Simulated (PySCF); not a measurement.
## Run report: C3H8P2, excited-state calculation

The run: excited-state calculation of C3H8P2, SMILES C=PP(C)C. Method and program: TDDFT PBE0/def2-SVPD, vertical, gas phase, core orbitals frozen in the response (PySCF 2.14.0).

The geometry comes from this level: GFN2-xTB, MD frame at 250 fs, 400 K. It belongs to a series of runs on one base structure; here: MD frame at 250 fs, 400 K.

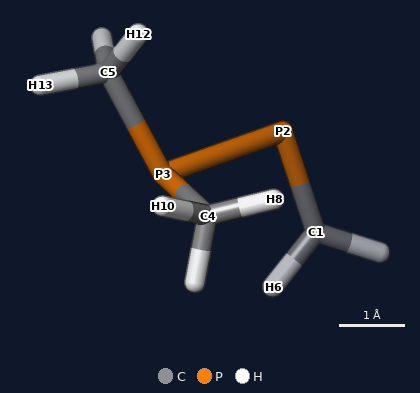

The structure (stick view, seen at a tilt; atoms are numbered from 1 in the order of the input).

## The input
```
{"job": {"kind": "uv", "xc": "PBE0", "basis": "def2-SVPD", "nstates": 5, "ntriplets": 0}, "charge": 0, "multiplicity": 1}
C      2.196000    -0.481600    -0.572200
P      1.238000     0.663000     0.290900
P     -0.722600     0.006800    -0.518200
C     -1.048000    -1.542800     0.545700
C     -1.907400     1.263200     0.123800
H      1.786400    -1.043200    -1.395900
H      3.213200    -0.791300    -0.368500
H     -0.372000    -1.648000     1.367900
H     -0.974200    -2.301900    -0.190900
H     -2.116700    -1.705200     0.738100
H     -1.522800     2.207000    -0.208800
H     -2.093200     1.249800     1.188600
H     -2.936700     1.127400    -0.348000
```

The first line tells a small driver script what to run in PySCF; the rest is the geometry in Å.

Hardware: 1 CPU thread, shared host.

Command:
```bash
OMP_NUM_THREADS=1 python <driver script> task.json out
```

## The program's output
```
coarse grid: 11472 points
cycle   1  E = -800.9717616187  dE =  1.368e-01  |g| = 3.514e-01  |ddm| = 4.662e+00
cycle   2  E = -800.9440113652  dE =  2.775e-02  |g| = 4.613e-01  |ddm| = 1.020e+00
cycle   3  E = -801.0006309978  dE = -5.662e-02  |g| = 1.269e-01  |ddm| = 6.074e-01
cycle   4  E = -801.0058499780  dE = -5.219e-03  |g| = 2.459e-02  |ddm| = 1.758e-01
cycle   5  E = -801.0060050931  dE = -1.551e-04  |g| = 8.766e-03  |ddm| = 4.890e-02
cycle   6  E = -801.0060311964  dE = -2.610e-05  |g| = 1.684e-03  |ddm| = 2.185e-02
cycle   7  E = -801.0060321242  dE = -9.278e-07  |g| = 5.267e-04  |ddm| = 5.418e-03
final grid: 100456 points
cycle   8  E = -801.0975911081  dE = -1.882e-05  |g| = 8.402e-03  |ddm| = 6.681e-02
cycle   9  E = -801.0975537844  dE =  3.732e-05  |g| = 1.383e-02  |ddm| = 2.488e-02
cycle  10  E = -801.0976078840  dE = -5.410e-05  |g| = 2.893e-03  |ddm| = 1.777e-02
cycle  11  E = -801.0976106012  dE = -2.717e-06  |g| = 1.780e-04  |ddm| = 3.524e-03
cycle  12  E = -801.0976106098  dE = -8.598e-09  |g| = 8.149e-05  |ddm| = 4.850e-04
cycle  13  E = -801.0976106121  dE = -2.274e-09  |g| = 2.354e-05  |ddm| = 2.093e-04
cycle  14  E = -801.0976106123  dE = -1.755e-10  |g| = 7.738e-06  |ddm| = 6.396e-05
```

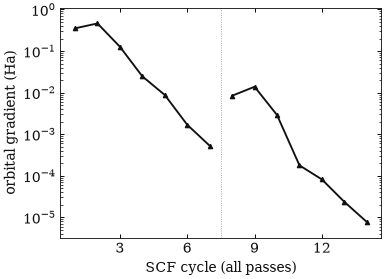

Convergence of the self-consistent field: orbital gradient against the SCF cycle. The dotted line marks the change from a coarse to the final integration grid. The first 7 cycles use a coarse grid, the final grid takes over at cycle 8, and the field converges after 14 cycles in all.

```
converged SCF energy = -801.0976106123

Static polarisability (au): isotropic 94.920, principal 74.901 89.623 120.237

Singlet excitations
state   eV       nm        f      main configurations
  1   2.8711    431.8   0.01047   H->L 0.97
  2   4.7114    263.2   0.00213   H-2->L 0.92
  3   5.1787    239.4   0.04736   H-1->L 0.60, H->L+1 0.28
  4   5.2752    235.0   0.23107   H->L+1 0.60, H-1->L 0.29
  5   5.8118    213.3   0.05593   H->L+2 0.82, H->L+3 0.12
```

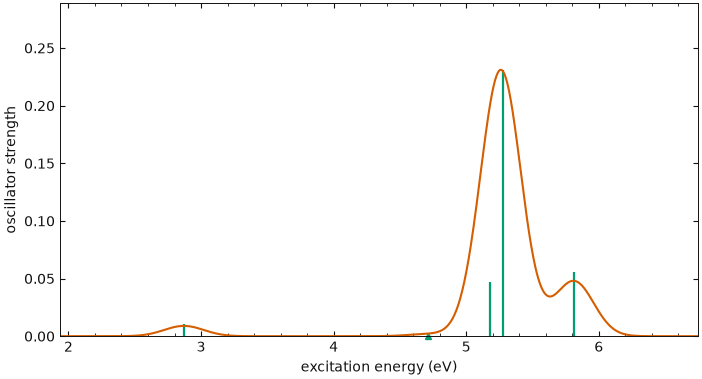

Computed excitations as sticks (degenerate states added up, dark ones marked on the axis), with a Gaussian envelope of 0.35 eV full width at half maximum, scaled to the tallest. Of the 5 states the lowest lies at 2.87 eV (f = 0.010); the strongest line is at 5.28 eV, or 235 nm (f = 0.231).

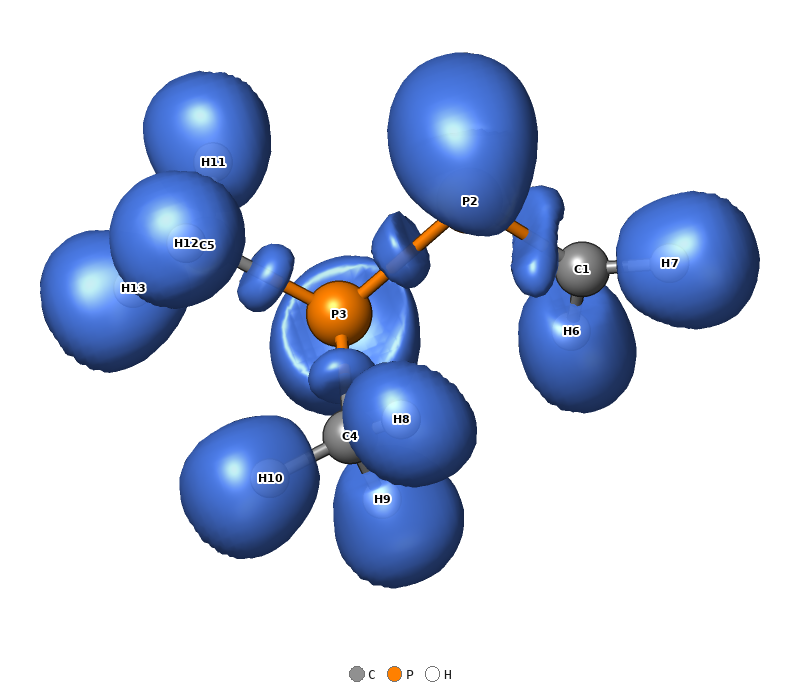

Isosurface of the electron localisation function at 0.85 (blue), seen at a tilt. Core shells and regions of very low density are left out. Values along the shortest contacts: C–P (1.72 Å): the ELF peaks at about 0.90 between the atoms, which marks a shared electron pair. P–P (2.22 Å): the ELF peaks at about 0.95 between the atoms (a covalent bond).

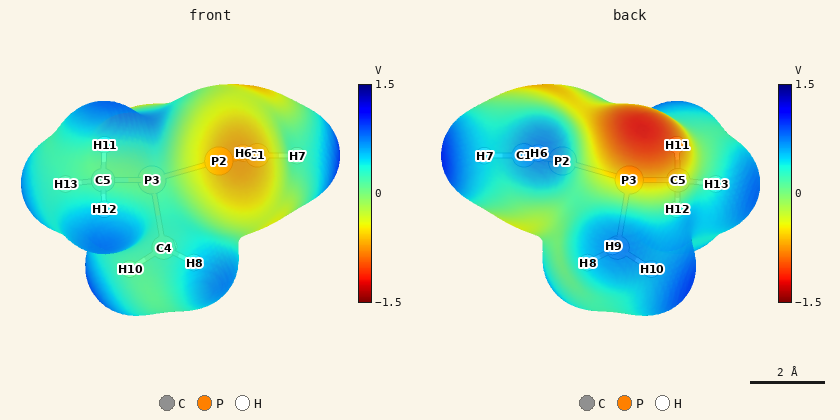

The molecular electrostatic potential painted on the density surface at 0.002 e/bohr³, seen at a tilt and from behind; the colour scale runs from red (negative) to blue (positive). A positive charge is drawn to the negative regions and a negative charge to the positive ones. Its dipole moment is 1.22 D.

## Key numbers

- outcome: converged
- total energy: −801.097611 hartree
- HOMO: −6.08 eV
- LUMO: −2.04 eV
- dipole moment: 1.22 D
- mean polarisability: 94.92 a.u.
- lowest excitation: 2.87 eV
- wall time: 30 s
- peak memory: 0.76 GiB

Hardware: one thread of AMD EPYC. The machine was shared with other jobs.
